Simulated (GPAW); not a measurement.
# Fe4 on W4 001: parallel and opposed starts, part 2 of 2

Aim: find out whether Fe4 on W4 001 carries moments, and which collinear order costs least.

GPAW 26.7.0; PBE; plane waves with GPAW's PAW setups, scalar-relativistic.

So far. Step 2 (Run 1 (ferro ++++)): After 70 cycles the largest moment stands at 2.87 μB.

**3. Order 2, typed as ferri +++-**

Another pattern of signs weighs the neighbour shells otherwise.

order2.py reads:

```python
import json
import numpy as np
from ase import Atoms
from ase.parallel import paropen, parprint
from gpaw import GPAW

atoms = Atoms(['W', 'W', 'W', 'W', 'Fe', 'Fe', 'Fe', 'Fe'],
    cell=[[3.165, 0.0, 0.0],
         [0.0, 3.165, 0.0],
         [0.0, 0.0, 21.660859]],
    scaled_positions=[[0.0, 0.0, 0.276997],
         [0.5, 0.5, 0.350045],
         [0.0, 0.0, 0.423093],
         [0.5, 0.5, 0.49614],
         [0.0, 0.0, 0.559855],
         [0.5, 0.5, 0.614238],
         [0.0, 0.0, 0.66862],
         [0.5, 0.5, 0.723003]],
    pbc=True,
    magmoms=[0.0, 0.0, 0.0, 0.0, 2.6, 2.6, 2.6, -2.6])
atoms.calc = GPAW(mode={'name': 'pw', 'ecut': 450},
    xc='PBE',
    kpts={'size': (18, 18, 1), 'gamma': True},
    occupations={'name': 'fermi-dirac', 'width': 0.05},
    convergence={'density': 1e-05, 'energy': 1e-05},
    maxiter=200,
    mixer={'name': 'pulay', 'beta': 0.03, 'nmaxold': 8, 'weight': 100},
    symmetry={'tolerance': 1e-4},
    txt='order2.txt')
e = atoms.get_potential_energy(force_consistent=True)
res = {'free_energy': e, 'energy_sigma0': atoms.get_potential_energy(), 'fermi_energy': atoms.calc.get_fermi_level()}
res['moments'] = atoms.get_magnetic_moments().tolist()
res['total'] = atoms.get_magnetic_moment()
parprint('site moments (muB):', np.round(res['moments'], 3))
parprint(f"total moment: {res['total']:.3f} muB")
parprint(f'free energy: {e:.6f} eV')
atoms.calc.write('order2.gpw')
with paropen('results.json', 'w') as f:
    json.dump(res, f)
```

Command:

```
$ OMP_NUM_THREADS=1 mpirun -n 4 gpaw python order2.py > order2.log
```

Numbers of over 12 decimals in the logs are rounded to 6 here.

Output:

```text
site moments (muB): [ 0.206 -0.027  0.029 -0.18   1.879  2.16   1.018 -2.977]
total moment: 2.008 muB
free energy: -76.795276 eV

--- order2.txt ---
Input parameters:
  mode=PW(ecut=450),
  convergence={'density': 1e-05, 'energy': 1e-05},
  kpts=MonkhorstPack(size=(18, 18, 1), gamma=True),
  maxiter=200,
  mixer=Pulay(name='pulay', nmaxold=8, beta=0.03, weight=100, sigma=0.015, g_ss=None),
  occupations=Occupations(name='fermi-dirac', width=0.05),
  symmetry=Symmetry(tolerance=0.0001),
  xc=XC(name='PBE')

Diagonalizing LCAO Hamiltonian
Converting LCAO to pw mode
   .-------.
  /|       |
 * |       |
 | |       |
 | |       |
 | |       |
 | |       |
 | |       |
 | |  Fe   |
 | |       |
 | |       |
 Fe|  Fe   |
 | |       |
 | |       |
 Fe|       |
 | |  W    |
 | |       |
 | |       |
 W |       |
 | |  W    |
 | |       |
 | |       |
 W |       |
 | |       |
 | |       |
 | |       |
 | |       |
 | .-------.
 |/       /
 *-------*

Atoms  # Å, Bohr magnetons
|   | symbol |        x |        y |         z |    initial magnetic moments |
|---|--------|----------|----------|-----------|-----------------------------|
| 0 |      W | 0.000000 | 0.000000 |  5.999993 | ( 0.0000,  0.0000,  0.0000) |
| 1 |      W | 1.582500 | 1.582500 |  7.582275 | ( 0.0000,  0.0000,  0.0000) |
| 2 |      W | 0.000000 | 0.000000 |  9.164558 | ( 0.0000,  0.0000,  0.0000) |
| 3 |      W | 1.582500 | 1.582500 | 10.746819 | ( 0.0000,  0.0000,  0.0000) |
| 4 |     Fe | 0.000000 | 0.000000 | 12.126940 | ( 0.0000,  0.0000,  2.6000) |
| 5 |     Fe | 1.582500 | 1.582500 | 13.304923 | ( 0.0000,  0.0000,  2.6000) |
| 6 |     Fe | 0.000000 | 0.000000 | 14.482884 | ( 0.0000,  0.0000,  2.6000) |
| 7 |     Fe | 1.582500 | 1.582500 | 15.660866 | ( 0.0000,  0.0000, -2.6000) |

Unit cell  # Å
| periodic |        x |        y |         z |   lengths |    angles |
|----------|----------|----------|-----------|-----------|-----------|
|      yes | 3.165000 | 0.000000 |  0.000000 |  3.165000 | 90.000000 |
|      yes | 0.000000 | 3.165000 |  0.000000 |  3.165000 | 90.000000 |
|      yes | 0.000000 | 0.000000 | 21.660859 | 21.660859 | 90.000000 |

Number of symmetries: 8

BZ-sampling:
  Number of BZ points: 324
  Number of IBZ points: 55

  Monkhorst-Pack size: [18, 18, 1]
  Monkhorst-Pack shift: [0.027778, 0.027778, 0.0]

Plane wave coefficients: 4763
Cutoff: 450.000000 eV

Spin-components: 2 (collinear spins)
Bands:           60
Projectors:      48
Spin-degeneracy: 1
Datatype:        complex128

Parallelization:
  kpt:    4
  domain: 1
  band:   1

Density:
  Valence electrons: 88.0
  Components: 2
  Grid points: [ 16  16 108]
  Charge: 0.0  # |e|

Potential:
  Grid points: [ 16  16 108]

[... setups left out ...]
Reference energy: -1893564.505020  # eV

eigensolver:
  PPCG
  Converge bands: occupied
  niter=2

density mixing:
  Pulay-Mixer
  Linear mixing parameters: 0.03
  Old densities: 8
  Fourier metric: weight=100, sigma=0.015

occupation numbers:
  Fermi-Dirac:
    width: 0.0500  # eV

poisson solver:
  ecut: 3600.000000  # eV

xc functional:
  name: PBE with 2 nearest neighbor stencil

convergence criteria:
- Maximum integral of absolute [dens]ity change: 1e-05 electrons / valence electron
- Maximum [total energy] change in last 3 cyles: 1e-05 eV / valence electron
- Maximum integral of absolute [eigenst]ate change: 4e-08 eV^2 / valence electron
maximum number of iterations: 200

SCF iterations
|iter     |      energy | eigst |  dens |  magmom |
|---------|-------------|-------|-------|---------|
|iter:   1|       0s |  -84.835479 | +0.24 |       |  +5.2074|
|iter:   2|      10s | -101.160515 | -0.08 | -0.77 |  +5.0991|
|iter:   3|      20s |  -78.341279 | -0.92 | -0.60 |  +5.0736|
|iter:   4|      31s |  -77.947567 | -2.23 | -1.02 |  +5.0365|
|iter:   5|      41s |  -77.580076 | -2.31 | -1.08 |  +4.9705|
|iter:   6|      51s |  -77.108024 | -2.11 | -1.10 |  +4.8721|
|iter:   7|      62s |  -76.641251 | -1.67 | -1.16 |  +4.6752|
|iter:   8|      72s |  -76.556108 | -2.25 | -1.27 |  +4.5398|
|iter:   9|      82s |  -76.491828 | -2.33 | -1.28 |  +4.3857|
|iter:  10|      92s |  -76.482773 | -2.59 | -1.38 |  +4.2148|
[... 69 iterations left out ...]
|iter:  80|     772s |  -76.759937c| -8.26c| -4.78 |  +2.0072|
|iter:  81|     777s |  -76.759938c| -8.59c| -4.82 |  +2.0073|
|iter:  82|     781s |  -76.759938c| -8.78c| -4.86 |  +2.0073|
|iter:  83|     786s |  -76.759938c| -9.23c| -4.86 |  +2.0073|
|iter:  84|     791s |  -76.759938c| -9.23c| -4.87 |  +2.0073|
|iter:  85|     795s |  -76.759939c| -9.10c| -4.88 |  +2.0074|
|iter:  86|     800s |  -76.759939c| -9.19c| -4.92 |  +2.0074|
|iter:  87|     804s |  -76.759940c| -9.33c| -4.95 |  +2.0075|
|iter:  88|     809s |  -76.759941c| -9.24c| -4.99 |  +2.0077|
|iter:  89|     814s |  -76.759941c| -9.07c| -5.05c|  +2.0079|

Converged in 89 steps
Energy contributions relative to reference atoms: (reference = -1893564.505020)

Energy contributions:
  Kinetic:          26.062096
  Coulomb:         -31.336640
  Zero:              0.512782
  External:          0.000000
  Xc:              -71.962845
  Entropy:          -0.070669
  Spinorbit:         0.000000
  ----------------------------
  Free energy:     -76.795276
  Extrapolated:    -76.759941

dipole moment: (-39.130571, -39.130571, 0.064343)  # |e|*Ang

Total magnetic moment: (0.000000, 0.000000, 2.007861)

Local magnetic moments
|        x |        y |         z |
|----------|----------|-----------|
| 0.000000 | 0.000000 |  0.206368 |  # W    0
| 0.000000 | 0.000000 | -0.027377 |  # W    1
| 0.000000 | 0.000000 |  0.028583 |  # W    2
| 0.000000 | 0.000000 | -0.179624 |  # W    3
| 0.000000 | 0.000000 |  1.878503 |  # Fe   4
| 0.000000 | 0.000000 |  2.159646 |  # Fe   5
| 0.000000 | 0.000000 |  1.018482 |  # Fe   6
| 0.000000 | 0.000000 | -2.976928 |  # Fe   7

Fermi level: 4.513
Eigenvalues  # (at kpt = [-0.000, -0.000, 0.000])
| band index |      eig [eV] | occ [0-1] |      eig [eV] | occ [0-1] |
|------------|---------------|-----------|---------------|-----------|
|          0 |       -69.284 |     1.000 |       -69.312 |     1.000 |
|        ... |               |           |               |           |
|         38 |         3.560 |     1.000 |         3.947 |     1.000 |
|         39 |         3.560 |     1.000 |         3.947 |     1.000 |
|         40 |         3.866 |     1.000 |         3.960 |     1.000 |
|         41 |         3.947 |     1.000 |         4.320 |     0.980 |
|         42 |         4.140 |     0.999 |         4.357 |     0.958 |
|         43 |         4.140 |     0.999 |         4.357 |     0.958 |
|         44 |         4.156 |     0.999 |         4.461 |     0.741 |
|         45 |         4.192 |     0.998 |         4.527 |     0.430 |
|         46 |         4.691 |     0.028 |         4.803 |     0.003 |
|         47 |         4.869 |     0.001 |         4.803 |     0.003 |
|         48 |         4.869 |     0.001 |         4.804 |     0.003 |
|         49 |         4.877 |     0.001 |         5.547 |     0.000 |
|         50 |         5.477 |     0.000 |         5.675 |     0.000 |
|         51 |         5.600 |     0.000 |         5.986 |     0.000 |
|         52 |         5.706 |     0.000 |         5.986 |     0.000 |
|        ... |               |           |               |           |
|         59 |         8.013 |     0.000 |         8.123 |     0.000 |

No gap
No difference between direct/indirect transitions
```

The job ended after 14 min (4 MPI ranks of Arm Neoverse V2, shared host; peak memory 1.4 GiB; 55 min of CPU time).

Spin moment in the augmentation sphere by atom:

```tsv
atom	spin moment in the augmentation sphere (μB)
W1	0.21
W2	-0.03
W3	0.03
W4	-0.18
Fe5	1.88
Fe6	2.16
Fe7	1.02
Fe8	-2.98
```

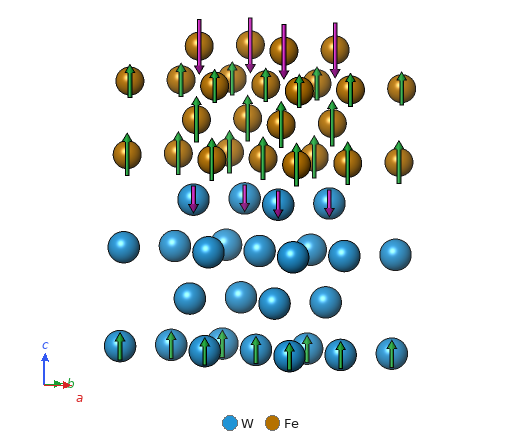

Spin moment in the augmentation sphere as arrows, the longest 2.98 μB. Up and down stand for the sign. Arrows give size and sign along the axis of quantisation, drawn up and down the page. Each arrow also spans its atom, so small moments look longer than they are. The two directions have two colours. 2×2×1 cells are drawn. Some periodic images of atoms are drawn too.

Numbers from this step:

```yaml
magnetization: 2.008 μB
final_state: ferrimagnetic
```

It lies 105 meV a seeded atom over the first start, and its largest moment is 2.98 μB against 2.87 μB.

**4. The states side by side**

These are free energies at a smearing of 0.05 eV, so its entropy term is in the differences. They are divided by the number of seeded atoms, so that cells of unlike size compare.

Orders:

```tsv
start	final state	typed order kept	energy over the lowest (meV a seeded atom)	largest site moment (μB)	net moment (μB a primitive cell)	mesh matched	CPU time (s)
ferro ++++	ferromagnetic	yes	0	2.865	9.454	yes	2571
ferri +++-	ferrimagnetic	yes	105	2.977	2.008	yes	3321
```

**5. Outcome**

| Item | Value |
| --- | --- |
| lowest state found | ferromagnetic (typed ferro ++++) |
| largest site moment | 2.87 μB |
| next state | ferrimagnetic, 105 meV a seeded atom higher |

What this shows: The lowest state found is ferromagnetic, reached from the start ferro ++++, with moments up to 2.87 μB. The next state costs 105 meV a seeded atom. Only 2 starts are shown; other collinear patterns, canted and longer-period orders are not.

[Logs and program files are shortened in this print: banners, set-up blocks, solver, clock and traceback lines can be left out without a mark of their own.]

[Logs are printed without paths, hosts, clocks, repeated set-up lines and the standing remarks that a program may print on its own settings, such as how far it seeks lower states.]

[Hosts, paths, dates, database ids (printed as entryN), source tags and the programs' standing remarks are cut or masked in the printed files.]

[Where a cell is said to come from a database of computed structures, the database is the Materials Project.]
